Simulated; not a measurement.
## Run report: HfH2Cl3OF, molecular dynamics (part 1 of 3)

The run: molecular dynamics of HfH2Cl3OF. Method and program: RHF/def2-SVP.

It belongs to a series of runs on one base structure; here: dynamics from the highest image of the converged band. Figures and captions count atoms from 1; the log counts them from 0 in places.

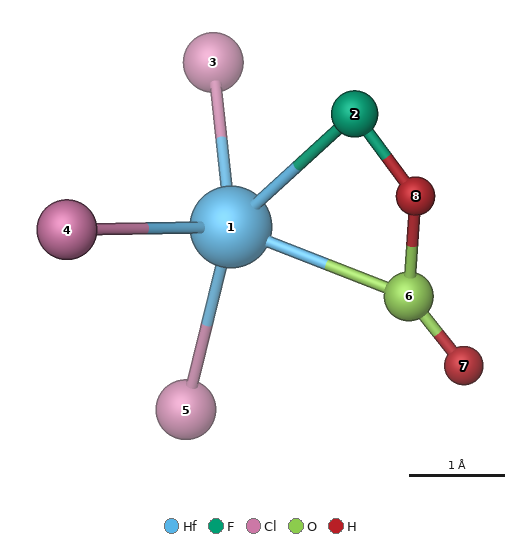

The input geometry (ball-and-stick view, seen at a tilt; atoms are numbered from 1 in the order of the input). Sticks mark near contacts. Bond lengths as drawn: Cl–Hf 2.37 to 2.38 Å, F–H 1.10 Å, F–Hf 2.20 Å, Hf–O 2.08 Å and H–O 0.94 to 1.23 Å.

The input:
```yaml
crystal:
  periodic: [false, false, false]
  atoms:
    - { symbol: Hf, position_ang: [-0.363148, 0.049793, -0.210072] }
    - { symbol: F, position_ang: [-0.475362, 0.889901, 1.818353] }
    - { symbol: Cl, position_ang: [1.881053, -0.640298, 0.087591] }
    - { symbol: Cl, position_ang: [-0.594561, 2.180975, -1.213177] }
    - { symbol: Cl, position_ang: [-1.123094, -1.40797, -1.927762] }
    - { symbol: O, position_ang: [-1.829978, -0.638516, 1.096811] }
    - { symbol: H, position_ang: [-2.554229, -1.240354, 1.170994] }
    - { symbol: H, position_ang: [-1.306679, 0.176768, 1.86046] }
basis:
  gaussian: { orbitals: def2-SVP }
hamiltonian:
  xc: hf
md:
  timestep: 0.5
  n_steps: 200
  ensemble: nve
  temperature: 100.0
  initial_velocities: maxwell_boltzmann
  seed: 6815
```

Machine: 2 threads of Arm Neoverse N1, 24 GiB of memory available, shared host.

Launch command:
```bash
dft run input.yaml --threads 2 --pin off --max-ram 3072MiB --backend cpu --events-out ev --progress --plain --runs-dir out
```

The program's output:
```
Engine: dft, aarch64-unknown-linux-gnu
Functional definition: HF
  exchange = exact_x
  correlation = 0
1246 factors; integrals over basis functions are off by at most 2.6e-4 eV
mean field evaluation 1: about -43566.4138 eV, gradient 4.3e1 eV
mean field evaluation 2: about -43566.5255 eV, gradient 4.3e1 eV
mean field evaluation 4: about -43570.6962 eV, gradient 2.2e0 eV
mean field evaluation 8: about -43570.7312 eV, gradient 2.1e-1 eV
mean field -43570.73141897 eV, -1601.1948463445 hartree, gradient 5.7e-5 eV, S^2 0.000000; 0 other end points of the search recorded, 0 dependent functions left out
the calculation of the forces begins
reference -43570.73141897 eV, -1601.1948463445 hartree; 41, 41 occupied and 83, 83 virtual orbitals, 1246 factors
md step     0: t =     0.00 fs  T =   100.0 K  F+E_penalty+E_count = -43570.73141897 eV  E_kin = 0.077556 eV  conserved = -43570.65386297 eV  (38 SCF iters)
these checks for a lower state are left out or cut short: starts, cluster_reference, orbital_swaps, neighbouring_geometries, increment
1246 factors; integrals over basis functions are off by at most 2.6e-4 eV
mean field evaluation 16: about -43570.7280 eV, gradient 9.8e-1 eV
mean field -43570.73039013 eV, -1601.1948085356 hartree, gradient 8.7e-6 eV, S^2 0.000000; 0 other end points of the search recorded, 0 dependent functions left out
the calculation of the forces begins
reference -43570.73039013 eV, -1601.1948085356 hartree; 41, 41 occupied and 83, 83 virtual orbitals, 1246 factors
md step     1: t =     0.50 fs  T =    98.7 K  F+E_penalty+E_count = -43570.73039013 eV  E_kin = 0.076562 eV  conserved = -43570.65382829 eV  (38 SCF iters)
[... from here on the SCF iterations and repeated set-up lines of each step are left out, up to the last step ...]
md step     2: t =     1.00 fs  T =    95.6 K  F+E_penalty+E_count = -43570.72791206 eV  E_kin = 0.074164 eV  conserved = -43570.65374838 eV  (38 SCF iters)
md step     3: t =     1.50 fs  T =    92.3 K  F+E_penalty+E_count = -43570.72522426 eV  E_kin = 0.071558 eV  conserved = -43570.65366598 eV  (39 SCF iters)
md step     4: t =     2.00 fs  T =    90.3 K  F+E_penalty+E_count = -43570.72361571 eV  E_kin = 0.069997 eV  conserved = -43570.65361918 eV  (39 SCF iters)
md step     5: t =     2.50 fs  T =    90.5 K  F+E_penalty+E_count = -43570.72383123 eV  E_kin = 0.070207 eV  conserved = -43570.65362385 eV  (39 SCF iters)
md step     6: t =     3.00 fs  T =    93.0 K  F+E_penalty+E_count = -43570.72581766 eV  E_kin = 0.072149 eV  conserved = -43570.65366850 eV  (39 SCF iters)
md step     7: t =     3.50 fs  T =    96.9 K  F+E_penalty+E_count = -43570.72890568 eV  E_kin = 0.075187 eV  conserved = -43570.65371866 eV  (39 SCF iters)
md step     8: t =     4.00 fs  T =   101.4 K  F+E_penalty+E_count = -43570.73235106 eV  E_kin = 0.078619 eV  conserved = -43570.65373227 eV  (38 SCF iters)
md step     9: t =     4.50 fs  T =   106.1 K  F+E_penalty+E_count = -43570.73598405 eV  E_kin = 0.082301 eV  conserved = -43570.65368327 eV  (38 SCF iters)
md step    10: t =     5.00 fs  T =   112.2 K  F+E_penalty+E_count = -43570.74059788 eV  E_kin = 0.087015 eV  conserved = -43570.65358297 eV  (38 SCF iters)
md step    11: t =     5.50 fs  T =   121.6 K  F+E_penalty+E_count = -43570.74776514 eV  E_kin = 0.094286 eV  conserved = -43570.65347869 eV  (38 SCF iters)
md step    12: t =     6.00 fs  T =   136.3 K  F+E_penalty+E_count = -43570.75910420 eV  E_kin = 0.105678 eV  conserved = -43570.65342658 eV  (38 SCF iters)
md step    13: t =     6.50 fs  T =   157.3 K  F+E_penalty+E_count = -43570.77544129 eV  E_kin = 0.121992 eV  conserved = -43570.65344959 eV  (38 SCF iters)
md step    14: t =     7.00 fs  T =   184.3 K  F+E_penalty+E_count = -43570.79647502 eV  E_kin = 0.142952 eV  conserved = -43570.65352288 eV  (39 SCF iters)
md step    15: t =     7.50 fs  T =   216.1 K  F+E_penalty+E_count = -43570.82116265 eV  E_kin = 0.167564 eV  conserved = -43570.65359861 eV  (39 SCF iters)
md step    16: t =     8.00 fs  T =   251.2 K  F+E_penalty+E_count = -43570.84845568 eV  E_kin = 0.194806 eV  conserved = -43570.65364931 eV  (39 SCF iters)
md step    17: t =     8.50 fs  T =   288.9 K  F+E_penalty+E_count = -43570.87775399 eV  E_kin = 0.224065 eV  conserved = -43570.65368851 eV  (38 SCF iters)
md step    18: t =     9.00 fs  T =   328.8 K  F+E_penalty+E_count = -43570.90874497 eV  E_kin = 0.254988 eV  conserved = -43570.65375725 eV  (38 SCF iters)
md step    19: t =     9.50 fs  T =   370.0 K  F+E_penalty+E_count = -43570.94080962 eV  E_kin = 0.286922 eV  conserved = -43570.65388775 eV  (38 SCF iters)
md step    20: t =    10.00 fs  T =   410.6 K  F+E_penalty+E_count = -43570.97252581 eV  E_kin = 0.318457 eV  conserved = -43570.65406877 eV  (38 SCF iters)
md step    21: t =    10.50 fs  T =   448.1 K  F+E_penalty+E_count = -43571.00178148 eV  E_kin = 0.347543 eV  conserved = -43570.65423809 eV  (38 SCF iters)
md step    22: t =    11.00 fs  T =   480.0 K  F+E_penalty+E_count = -43571.02660889 eV  E_kin = 0.372290 eV  conserved = -43570.65431923 eV  (39 SCF iters)
md step    23: t =    11.50 fs  T =   505.3 K  F+E_penalty+E_count = -43571.04621031 eV  E_kin = 0.391920 eV  conserved = -43570.65429048 eV  (38 SCF iters)
md step    24: t =    12.00 fs  T =   524.8 K  F+E_penalty+E_count = -43571.06123136 eV  E_kin = 0.407011 eV  conserved = -43570.65422009 eV  (38 SCF iters)
md step    25: t =    12.50 fs  T =   539.8 K  F+E_penalty+E_count = -43571.07282183 eV  E_kin = 0.418612 eV  conserved = -43570.65420989 eV  (38 SCF iters)
md step    26: t =    13.00 fs  T =   550.6 K  F+E_penalty+E_count = -43571.08127484 eV  E_kin = 0.426986 eV  conserved = -43570.65428843 eV  (38 SCF iters)
md step    27: t =    13.50 fs  T =   556.1 K  F+E_penalty+E_count = -43571.08567353 eV  E_kin = 0.431294 eV  conserved = -43570.65437951 eV  (38 SCF iters)
md step    28: t =    14.00 fs  T =   555.2 K  F+E_penalty+E_count = -43571.08497242 eV  E_kin = 0.430595 eV  conserved = -43570.65437767 eV  (38 SCF iters)
md step    29: t =    14.50 fs  T =   548.3 K  F+E_penalty+E_count = -43571.07950196 eV  E_kin = 0.425269 eV  conserved = -43570.65423290 eV  (38 SCF iters)
md step    30: t =    15.00 fs  T =   538.6 K  F+E_penalty+E_count = -43571.07171983 eV  E_kin = 0.417753 eV  conserved = -43570.65396662 eV  (39 SCF iters)
md step    31: t =    15.50 fs  T =   531.6 K  F+E_penalty+E_count = -43571.06590448 eV  E_kin = 0.412255 eV  conserved = -43570.65364954 eV  (39 SCF iters)
md step    32: t =    16.00 fs  T =   533.4 K  F+E_penalty+E_count = -43571.06708518 eV  E_kin = 0.413711 eV  conserved = -43570.65337458 eV  (39 SCF iters)
md step    33: t =    16.50 fs  T =   549.7 K  F+E_penalty+E_count = -43571.07959224 eV  E_kin = 0.426357 eV  conserved = -43570.65323547 eV  (39 SCF iters)
md step    34: t =    17.00 fs  T =   583.2 K  F+E_penalty+E_count = -43571.10559184 eV  E_kin = 0.452292 eV  conserved = -43570.65329959 eV  (39 SCF iters)
md step    35: t =    17.50 fs  T =   632.4 K  F+E_penalty+E_count = -43571.14406367 eV  E_kin = 0.490489 eV  conserved = -43570.65357499 eV  (38 SCF iters)
md step    36: t =    18.00 fs  T =   692.1 K  F+E_penalty+E_count = -43571.19074304 eV  E_kin = 0.536760 eV  conserved = -43570.65398283 eV  (38 SCF iters)
md step    37: t =    18.50 fs  T =   754.4 K  F+E_penalty+E_count = -43571.23941734 eV  E_kin = 0.585057 eV  conserved = -43570.65436020 eV  (38 SCF iters)
md step    38: t =    19.00 fs  T =   812.2 K  F+E_penalty+E_count = -43571.28446039 eV  E_kin = 0.629936 eV  conserved = -43570.65452402 eV  (38 SCF iters)
md step    39: t =    19.50 fs  T =   862.8 K  F+E_penalty+E_count = -43571.32353962 eV  E_kin = 0.669137 eV  conserved = -43570.65440253 eV  (39 SCF iters)
md step    40: t =    20.00 fs  T =   908.2 K  F+E_penalty+E_count = -43571.35852830 eV  E_kin = 0.704386 eV  conserved = -43570.65414252 eV  (38 SCF iters)
md step    41: t =    20.50 fs  T =   953.1 K  F+E_penalty+E_count = -43571.39318366 eV  E_kin = 0.739149 eV  conserved = -43570.65403460 eV  (38 SCF iters)
md step    42: t =    21.00 fs  T =   998.8 K  F+E_penalty+E_count = -43571.42885986 eV  E_kin = 0.774612 eV  conserved = -43570.65424805 eV  (38 SCF iters)
md step    43: t =    21.50 fs  T =  1041.1 K  F+E_penalty+E_count = -43571.46207795 eV  E_kin = 0.807421 eV  conserved = -43570.65465678 eV  (38 SCF iters)
md step    44: t =    22.00 fs  T =  1072.0 K  F+E_penalty+E_count = -43571.48639137 eV  E_kin = 0.831420 eV  conserved = -43570.65497133 eV  (38 SCF iters)
md step    45: t =    22.50 fs  T =  1085.3 K  F+E_penalty+E_count = -43571.49669477 eV  E_kin = 0.841695 eV  conserved = -43570.65500024 eV  (38 SCF iters)
md step    46: t =    23.00 fs  T =  1079.8 K  F+E_penalty+E_count = -43571.49223555 eV  E_kin = 0.837487 eV  conserved = -43570.65474880 eV  (38 SCF iters)
md step    47: t =    23.50 fs  T =  1060.3 K  F+E_penalty+E_count = -43571.47670853 eV  E_kin = 0.822365 eV  conserved = -43570.65434385 eV  (38 SCF iters)
md step    48: t =    24.00 fs  T =  1034.7 K  F+E_penalty+E_count = -43571.45637800 eV  E_kin = 0.802446 eV  conserved = -43570.65393157 eV  (38 SCF iters)
md step    49: t =    24.50 fs  T =  1011.0 K  F+E_penalty+E_count = -43571.43774972 eV  E_kin = 0.784121 eV  conserved = -43570.65362891 eV  (38 SCF iters)
md step    50: t =    25.00 fs  T =   995.6 K  F+E_penalty+E_count = -43571.42564428 eV  E_kin = 0.772133 eV  conserved = -43570.65351119 eV  (38 SCF iters)
md step    51: t =    25.50 fs  T =   990.7 K  F+E_penalty+E_count = -43571.42196154 eV  E_kin = 0.768359 eV  conserved = -43570.65360232 eV  (38 SCF iters)
md step    52: t =    26.00 fs  T =   994.7 K  F+E_penalty+E_count = -43571.42532270 eV  E_kin = 0.771464 eV  conserved = -43570.65385836 eV  (38 SCF iters)
md step    53: t =    26.50 fs  T =  1002.7 K  F+E_penalty+E_count = -43571.43183661 eV  E_kin = 0.777681 eV  conserved = -43570.65415526 eV  (38 SCF iters)
md step    54: t =    27.00 fs  T =  1009.3 K  F+E_penalty+E_count = -43571.43710308 eV  E_kin = 0.782788 eV  conserved = -43570.65431465 eV  (38 SCF iters)
md step    55: t =    27.50 fs  T =  1011.8 K  F+E_penalty+E_count = -43571.43894603 eV  E_kin = 0.784746 eV  conserved = -43570.65419992 eV  (38 SCF iters)
md step    56: t =    28.00 fs  T =  1012.8 K  F+E_penalty+E_count = -43571.43935769 eV  E_kin = 0.785505 eV  conserved = -43570.65385283 eV  (38 SCF iters)
md step    57: t =    28.50 fs  T =  1018.8 K  F+E_penalty+E_count = -43571.44370160 eV  E_kin = 0.790169 eV  conserved = -43570.65353305 eV  (38 SCF iters)
md step    58: t =    29.00 fs  T =  1035.7 K  F+E_penalty+E_count = -43571.45678897 eV  E_kin = 0.803251 eV  conserved = -43570.65353845 eV  (38 SCF iters)
md step    59: t =    29.50 fs  T =  1063.2 K  F+E_penalty+E_count = -43571.47853388 eV  E_kin = 0.824595 eV  conserved = -43570.65393883 eV  (38 SCF iters)
md step    60: t =    30.00 fs  T =  1094.0 K  F+E_penalty+E_count = -43571.50295605 eV  E_kin = 0.848433 eV  conserved = -43570.65452306 eV  (36 SCF iters)
md step    61: t =    30.50 fs  T =  1117.0 K  F+E_penalty+E_count = -43571.52128137 eV  E_kin = 0.866282 eV  conserved = -43570.65499896 eV  (38 SCF iters)
md step    62: t =    31.00 fs  T =  1123.3 K  F+E_penalty+E_count = -43571.52634361 eV  E_kin = 0.871155 eV  conserved = -43570.65518893 eV  (38 SCF iters)
md step    63: t =    31.50 fs  T =  1109.3 K  F+E_penalty+E_count = -43571.51537517 eV  E_kin = 0.860300 eV  conserved = -43570.65507509 eV  (38 SCF iters)
md step    64: t =    32.00 fs  T =  1077.4 K  F+E_penalty+E_count = -43571.49035563 eV  E_kin = 0.835602 eV  conserved = -43570.65475379 eV  (38 SCF iters)
md step    65: t =    32.50 fs  T =  1034.3 K  F+E_penalty+E_count = -43571.45651636 eV  E_kin = 0.802139 eV  conserved = -43570.65437711 eV  (38 SCF iters)
md step    66: t =    33.00 fs  T =   987.4 K  F+E_penalty+E_count = -43571.41992311 eV  E_kin = 0.765824 eV  conserved = -43570.65409911 eV  (38 SCF iters)
md step    67: t =    33.50 fs  T =   942.5 K  F+E_penalty+E_count = -43571.38502816 eV  E_kin = 0.731001 eV  conserved = -43570.65402672 eV  (38 SCF iters)
md step    68: t =    34.00 fs  T =   901.1 K  F+E_penalty+E_count = -43571.35300245 eV  E_kin = 0.698824 eV  conserved = -43570.65417860 eV  (38 SCF iters)
md step    69: t =    34.50 fs  T =   860.1 K  F+E_penalty+E_count = -43571.32150814 eV  E_kin = 0.667048 eV  conserved = -43570.65445986 eV  (38 SCF iters)
md step    70: t =    35.00 fs  T =   814.4 K  F+E_penalty+E_count = -43571.28628897 eV  E_kin = 0.631620 eV  conserved = -43570.65466920 eV  (38 SCF iters)
md step    71: t =    35.50 fs  T =   760.5 K  F+E_penalty+E_count = -43571.24436780 eV  E_kin = 0.589791 eV  conserved = -43570.65457633 eV  (38 SCF iters)
md step    72: t =    36.00 fs  T =   700.7 K  F+E_penalty+E_count = -43571.19754101 eV  E_kin = 0.543459 eV  conserved = -43570.65408194 eV  (38 SCF iters)
md step    73: t =    36.50 fs  T =   645.1 K  F+E_penalty+E_count = -43571.15370934 eV  E_kin = 0.500340 eV  conserved = -43570.65336898 eV  (38 SCF iters)
md step    74: t =    37.00 fs  T =   607.4 K  F+E_penalty+E_count = -43571.12392583 eV  E_kin = 0.471072 eV  conserved = -43570.65285391 eV  (38 SCF iters)
md step    75: t =    37.50 fs  T =   597.3 K  F+E_penalty+E_count = -43571.11608454 eV  E_kin = 0.463205 eV  conserved = -43570.65288002 eV  (38 SCF iters)
md step    76: t =    38.00 fs  T =   614.2 K  F+E_penalty+E_count = -43571.12978305 eV  E_kin = 0.476352 eV  conserved = -43570.65343089 eV  (38 SCF iters)
md step    77: t =    38.50 fs  T =   647.7 K  F+E_penalty+E_count = -43571.15651768 eV  E_kin = 0.502349 eV  conserved = -43570.65416842 eV  (38 SCF iters)
md step    78: t =    39.00 fs  T =   683.4 K  F+E_penalty+E_count = -43571.18473595 eV  E_kin = 0.530020 eV  conserved = -43570.65471621 eV  (38 SCF iters)
md step    79: t =    39.50 fs  T =   710.1 K  F+E_penalty+E_count = -43571.20564775 eV  E_kin = 0.550763 eV  conserved = -43570.65488450 eV  (38 SCF iters)
md step    80: t =    40.00 fs  T =   724.1 K  F+E_penalty+E_count = -43571.21631378 eV  E_kin = 0.561605 eV  conserved = -43570.65470860 eV  (37 SCF iters)
md step    81: t =    40.50 fs  T =   728.4 K  F+E_penalty+E_count = -43571.21924383 eV  E_kin = 0.564879 eV  conserved = -43570.65436451 eV  (37 SCF iters)
md step    82: t =    41.00 fs  T =   729.3 K  F+E_penalty+E_count = -43571.21970407 eV  E_kin = 0.565645 eV  conserved = -43570.65405883 eV  (38 SCF iters)
md step    83: t =    41.50 fs  T =   733.0 K  F+E_penalty+E_count = -43571.22244868 eV  E_kin = 0.568503 eV  conserved = -43570.65394599 eV  (38 SCF iters)
md step    84: t =    42.00 fs  T =   741.6 K  F+E_penalty+E_count = -43571.22922781 eV  E_kin = 0.575143 eV  conserved = -43570.65408474 eV  (39 SCF iters)
md step    85: t =    42.50 fs  T =   752.3 K  F+E_penalty+E_count = -43571.23784398 eV  E_kin = 0.583426 eV  conserved = -43570.65441830 eV  (38 SCF iters)
md step    86: t =    43.00 fs  T =   758.6 K  F+E_penalty+E_count = -43571.24308347 eV  E_kin = 0.588305 eV  conserved = -43570.65477866 eV  (38 SCF iters)
md step    87: t =    43.50 fs  T =   753.6 K  F+E_penalty+E_count = -43571.23939434 eV  E_kin = 0.584455 eV  conserved = -43570.65493888 eV  (38 SCF iters)
md step    88: t =    44.00 fs  T =   734.5 K  F+E_penalty+E_count = -43571.22439674 eV  E_kin = 0.569661 eV  conserved = -43570.65473616 eV  (38 SCF iters)
md step    89: t =    44.50 fs  T =   705.4 K  F+E_penalty+E_count = -43571.20128345 eV  E_kin = 0.547066 eV  conserved = -43570.65421784 eV  (38 SCF iters)
```

The run behind this (8 atoms in its input) took 13 min of wall time on 2 threads of Arm Neoverse N1. The machine was shared, and the program was a development build.
